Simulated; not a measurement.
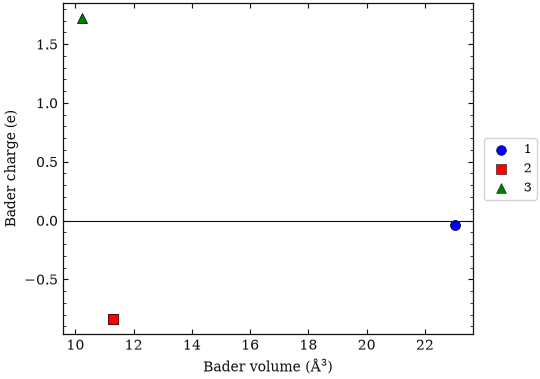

Bader charges of the atoms (positive: electrons lost), against the volumes of their basins.

System: ScPdF2, space group P6_3/mmc (No. 194), 8 atoms in the cell; a = 3.23 Å, b = 3.23 Å, c = 12.32 Å, α = 90.00°, β = 90.00°, γ = 60.00°.

Computed with an electronic-structure code: DFT with PBE, PAW plane waves, spin-orbit coupling, Ueff = 2.37 eV on Pd d, 6×6×2 k mesh, 420 eV cutoff, Fermi-Dirac smearing of 0.071 eV.

Q: Which number is which element?

A: 1 is Pd; 2 is F; 3 is Sc. The Bader charges are Sc +1.72 e, Pd −0.04 e and F −0.84 e.

The run is magnetic, with a net spin moment of 1.6 μB a cell, so time reversal doesn't pair the spinor levels. The structure was built from a prototype or by substitution, so it need not be a known phase. The atoms aren't at rest in this cell (largest force 1.2 eV/Å), so the relaxed material can differ. The cell is at 15 GPa in this functional.

The run behind this (8 atoms in its input) took 3 min (wall time) on 4 threads (processor not recorded). The program was a development build.
